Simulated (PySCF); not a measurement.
# C$_{2}$H$_{6}$OZn: geometry relaxation

C$_{2}$H$_{6}$OZn, SMILES C[O][Zn][CH3], computed with PBE0-D3(BJ)/def2-SVPD geometry optimisation, gas phase (PySCF 2.14.0).

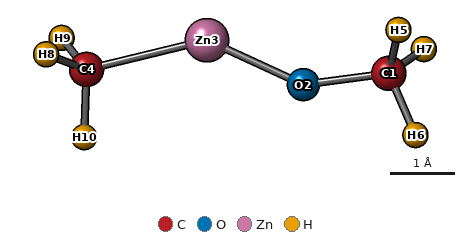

*The starting structure (ball-and-stick view, seen at a tilt; atoms are numbered from 1 in the order of the input). Sticks mark near contacts.*

Bond lengths as drawn: C–H 1.08 to 1.10 Å, C–O 1.39 Å, C–Zn 2.00 Å and O–Zn 1.74 Å.

## The input
```
{"job": {"xc": "PBE0", "basis": "def2-SVPD", "d3": "d3bj", "grid": 2, "kind": "geom"}, "charge": 0, "multiplicity": 1}
C      0.098292     1.538391    -1.829629
O      0.237501     0.680486    -0.741647
Zn    -0.497736    -0.437289     0.368547
C     -0.092786    -1.617985     1.926437
H     -0.632492     2.332401    -1.633606
H      1.072175     2.006290    -2.019034
H     -0.207029     1.001558    -2.736203
H     -0.410481    -1.165225     2.857054
H     -0.551356    -2.594897     1.852879
H      0.983911    -1.743729     1.955203
```

The first line tells a small driver script what to run in PySCF; the rest is the geometry in Å.

Hardware: 1 CPU thread, shared host.

Run as:
```bash
OMP_NUM_THREADS=1 python <driver script> task.json out
```

## The program's output
```
step   0  E = -1933.65574164  max force = 0.026127
step   1  E = -1933.66185200  max force = 0.010667
step   2  E = -1933.66414911  max force = 0.007051
step   3  E = -1933.66677915  max force = 0.007583
step   4  E = -1933.66742209  max force = 0.004831
step   5  E = -1933.66769920  max force = 0.003162
step   6  E = -1933.66777185  max force = 0.002026
step   7  E = -1933.66782685  max force = 0.001066
step   8  E = -1933.66784986  max force = 0.000696
step   9  E = -1933.66785953  max force = 0.000413
optimisation converged
```

## Trajectory as extended XYZ (Å, eV, eV/Å), 10 frames, from step=0 to step=9
```
10
Properties=species:S:1:pos:R:3:forces:R:3 step=0 energy=-52617.45282
C     0.0983    1.5384   -1.8296    0.0764  -0.4697   0.5983
O     0.2375    0.6805   -0.7417    0.0991   0.8023  -0.9350
Zn   -0.4977   -0.4373    0.3685    0.5414  -0.9765   1.3435
C    -0.0928   -1.6180    1.9264   -0.7446   0.5934  -0.9449
H    -0.6325    2.3324   -1.6336   -0.1724   0.2303  -0.0276
H     1.0722    2.0063   -2.0190    0.1416   0.1768  -0.1572
H    -0.2070    1.0016   -2.7362   -0.0797  -0.0653  -0.2651
H    -0.4105   -1.1652    2.8571   -0.1722   0.2632   0.4956
H    -0.5514   -2.5949    1.8529   -0.2402  -0.5548  -0.0266
H     0.9839   -1.7437    1.9552    0.5505   0.0003  -0.0811
10
Properties=species:S:1:pos:R:3:forces:R:3 step=1 energy=-52617.61909
C     0.0927    1.5533   -1.8494    0.0122  -0.2192   0.2701
O     0.3464    0.7288   -0.7641   -0.1152   0.0618  -0.1045
Zn   -0.3216   -0.4232    0.4092    0.5356  -0.2726   0.4931
C    -0.1105   -1.6381    1.9452   -0.3767   0.3676  -0.5485
H    -0.6699    2.3183   -1.6250   -0.0613   0.0817  -0.0389
H     1.0251    2.0764   -2.1192    0.0012   0.0777  -0.0916
H    -0.2434    0.9865   -2.7344   -0.0379   0.0044  -0.1003
H    -0.4661   -1.1798    2.8728   -0.0441   0.0881   0.1462
H    -0.6178   -2.5988    1.8243   -0.0768  -0.1616  -0.0408
H     0.9651   -1.8235    2.0404    0.1631  -0.0278   0.0153
10
Properties=species:S:1:pos:R:3:forces:R:3 step=2 energy=-52617.68159
C     0.0899    1.5448   -1.8391   -0.0893  -0.1212   0.1112
O     0.4134    0.7427   -0.7571   -0.0377   0.0920  -0.1119
Zn   -0.2142   -0.4135    0.4330    0.3626  -0.0118   0.1251
C    -0.1164   -1.6298    1.9330   -0.2342   0.0814  -0.1584
H    -0.6925    2.2885   -1.5980   -0.0127   0.0187  -0.0124
H     0.9844    2.1044   -2.1654   -0.0001   0.0045  -0.0058
H    -0.2663    0.9599   -2.7077   -0.0090   0.0053  -0.0238
H    -0.4959   -1.1660    2.8543    0.0125  -0.0182   0.0192
H    -0.6539   -2.5745    1.7745    0.0087  -0.0105   0.0062
H     0.9514   -1.8563    2.0726   -0.0006  -0.0402   0.0505
10
Properties=species:S:1:pos:R:3:forces:R:3 step=3 energy=-52617.75316
C     0.0766    1.5188   -1.8115   -0.2330   0.0830  -0.1863
O     0.5951    0.7965   -0.7561    0.1734   0.0368   0.0214
Zn    0.0776   -0.3666    0.4754    0.0145   0.2685  -0.3229
C    -0.1248   -1.6014    1.8963    0.0111  -0.3278   0.3899
H    -0.7477    2.1983   -1.5120    0.0493  -0.0450   0.0188
H     0.8616    2.1532   -2.2639    0.0097  -0.0403   0.0518
H    -0.3203    0.8761   -2.6242    0.0328   0.0073   0.0606
H    -0.5686   -1.1323    2.7906    0.0336  -0.0633  -0.0857
H    -0.7329   -2.4825    1.6330    0.0499   0.1022   0.0113
H     0.8833   -1.9600    2.1723   -0.1413  -0.0214   0.0411
10
Properties=species:S:1:pos:R:3:forces:R:3 step=4 energy=-52617.77066
C     0.0707    1.5111   -1.8027   -0.2265   0.0659  -0.1597
O     0.6708    0.8254   -0.7642    0.2138   0.0487   0.0196
Zn    0.1882   -0.3410    0.4806   -0.1008   0.0815  -0.1357
C    -0.1229   -1.5943    1.8865    0.0793  -0.1898   0.2484
H    -0.7648    2.1606   -1.4705    0.0437  -0.0322   0.0160
H     0.8053    2.1698   -2.3017    0.0171  -0.0391   0.0526
H    -0.3393    0.8408   -2.5855    0.0317   0.0048   0.0461
H    -0.5965   -1.1216    2.7624    0.0177  -0.0236  -0.0753
H    -0.7555   -2.4407    1.5749    0.0281   0.0797  -0.0149
H     0.8440   -2.0101    2.2201   -0.1041   0.0042   0.0031
10
Properties=species:S:1:pos:R:3:forces:R:3 step=5 energy=-52617.77820
C     0.0625    1.5033   -1.7939   -0.0986   0.0175  -0.0549
O     0.7283    0.8485   -0.7711    0.1626   0.0207   0.0346
Zn    0.2581   -0.3220    0.4803   -0.1227  -0.0445   0.0071
C    -0.1163   -1.5884    1.8787    0.0736  -0.0134   0.0446
H    -0.7765    2.1296   -1.4327    0.0079  -0.0042   0.0045
H     0.7621    2.1757   -2.3215   -0.0006  -0.0030   0.0033
H    -0.3524    0.8102   -2.5514    0.0065  -0.0010   0.0070
H    -0.6139   -1.1092    2.7347   -0.0088   0.0154  -0.0126
H    -0.7658   -2.4028    1.5261   -0.0093   0.0091  -0.0249
H     0.8139   -2.0449    2.2511   -0.0106   0.0034  -0.0087
10
Properties=species:S:1:pos:R:3:forces:R:3 step=6 energy=-52617.78017
C     0.0600    1.4995   -1.7889   -0.0361  -0.0181   0.0091
O     0.7515    0.8565   -0.7717    0.1042   0.0238   0.0107
Zn    0.2731   -0.3162    0.4782   -0.0830  -0.0527   0.0295
C    -0.1130   -1.5856    1.8749    0.0302   0.0374  -0.0279
H    -0.7799    2.1162   -1.4158   -0.0062   0.0066  -0.0014
H     0.7443    2.1774   -2.3286   -0.0025   0.0033  -0.0046
H    -0.3562    0.7967   -2.5358   -0.0038  -0.0014  -0.0079
H    -0.6186   -1.1025    2.7234   -0.0095   0.0131   0.0090
H    -0.7677   -2.3891    1.5080   -0.0119  -0.0127  -0.0102
H     0.8066   -2.0529    2.2563    0.0186   0.0007  -0.0062
10
Properties=species:S:1:pos:R:3:forces:R:3 step=7 energy=-52617.78167
C     0.0583    1.4938   -1.7811    0.0165  -0.0313   0.0428
O     0.7762    0.8641   -0.7705    0.0309   0.0194  -0.0094
Zn    0.2805   -0.3109    0.4746   -0.0215  -0.0289   0.0216
C    -0.1112   -1.5808    1.8682   -0.0228   0.0443  -0.0548
H    -0.7829    2.1016   -1.3971   -0.0110   0.0084  -0.0042
H     0.7260    2.1774   -2.3335   -0.0049   0.0072  -0.0099
H    -0.3593    0.7818   -2.5182   -0.0082  -0.0004  -0.0113
H    -0.6218   -1.0951    2.7123   -0.0015  -0.0006   0.0166
H    -0.7690   -2.3779    1.4920   -0.0034  -0.0185   0.0110
H     0.8034   -2.0538    2.2532    0.0259   0.0005  -0.0023
10
Properties=species:S:1:pos:R:3:forces:R:3 step=8 energy=-52617.78230
C     0.0586    1.4906   -1.7762    0.0183  -0.0215   0.0316
O     0.7881    0.8675   -0.7689   -0.0004   0.0129  -0.0126
Zn    0.2793   -0.3085    0.4718    0.0086  -0.0058   0.0050
C    -0.1124   -1.5779    1.8633   -0.0358   0.0203  -0.0343
H    -0.7839    2.0945   -1.3881   -0.0064   0.0049  -0.0032
H     0.7174    2.1775   -2.3355   -0.0020   0.0036  -0.0047
H    -0.3601    0.7748   -2.5093   -0.0050   0.0006  -0.0067
H    -0.6221   -1.0930    2.7088    0.0038  -0.0065   0.0102
H    -0.7695   -2.3766    1.4884    0.0032  -0.0101   0.0151
H     0.8046   -2.0490    2.2457    0.0156   0.0017  -0.0005
10
Properties=species:S:1:pos:R:3:forces:R:3 step=9 energy=-52617.78256
C     0.0594    1.4896   -1.7738    0.0047  -0.0043   0.0066
O     0.7924    0.8689   -0.7679   -0.0064   0.0042  -0.0045
Zn    0.2763   -0.3077    0.4700    0.0121   0.0043  -0.0048
C    -0.1147   -1.5767    1.8603   -0.0212  -0.0020  -0.0052
H    -0.7840    2.0924   -1.3852   -0.0004   0.0003  -0.0004
H     0.7147    2.1778   -2.3357    0.0001   0.0003  -0.0002
H    -0.3599    0.7730   -2.5062   -0.0005   0.0006  -0.0003
H    -0.6212   -1.0941    2.7092    0.0043  -0.0047   0.0013
H    -0.7697   -2.3797    1.4906    0.0045  -0.0005   0.0079
H     0.8068   -2.0436    2.2386    0.0029   0.0020  -0.0003
```

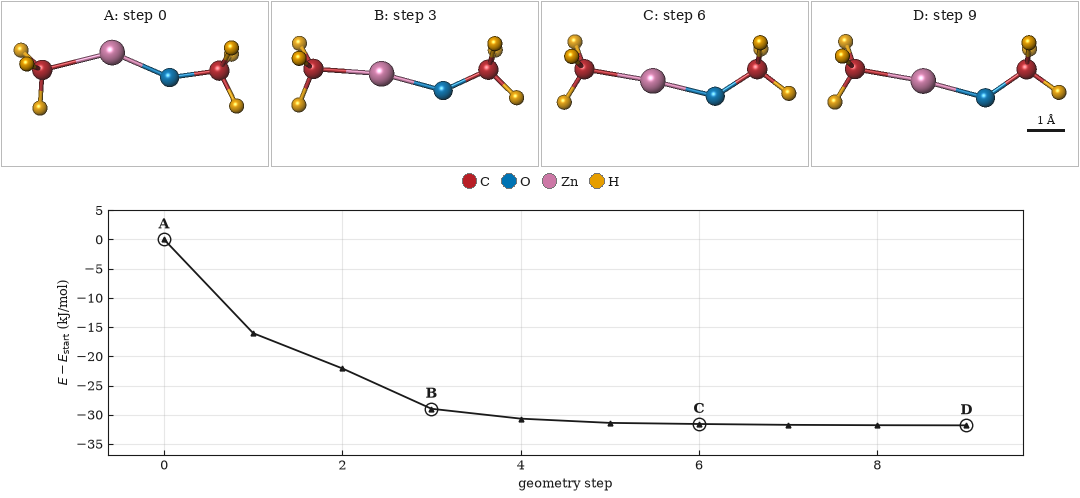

*Frames of the relaxation (ball-and-stick view, seen on its broad side) above the curves, on which the letters mark them (steps are counted from 0).*

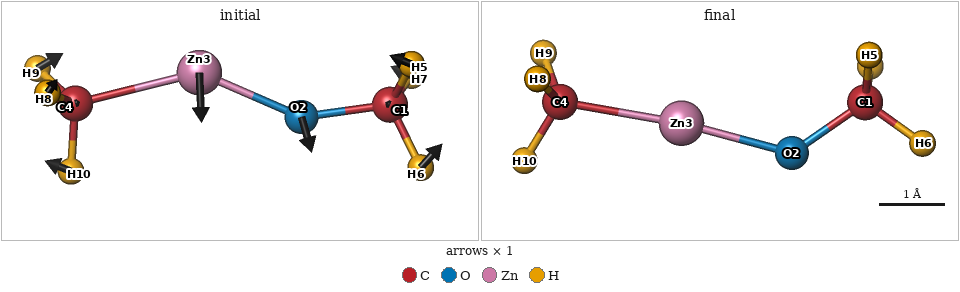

*Before (left) and after (right) the relaxation, at one scale (ball-and-stick view, seen on its broad side). The black arrows give the displacements, at true length.*

Over 9 geometry steps the energy falls by 31.8 kJ/mol. The largest force component goes from 1.3 to 0.021 eV/Å. The largest move after the best rigid fit is that of Zn3, 0.79 Å. By element the largest moves are Zn 0.79 Å, O 0.59 Å, H 0.51 Å, C 0.08 Å. Distances before and after: Zn3–C4 1.996 → 1.923 Å, O2–Zn3 1.739 → 1.784 Å, C4–H10 1.084 → 1.100 Å, C1–H5 1.097 → 1.107 Å. Among the angles that change: O2–Zn3–C4 142.5° → 174.8°, C1–O2–Zn3 148.5° → 130.1°, Zn3–C4–H10 106.9° → 111.0°. (Atoms are counted from 1 in the order of the input.)

## Summary

- outcome: converged
- total energy: −1933.667860 hartree
- dipole moment: 1.64 D
- point group: C1
- wall time: 2.7 min
- peak memory: 0.64 GiB

Hardware: one thread of Arm Neoverse N1. The machine was shared with other jobs.
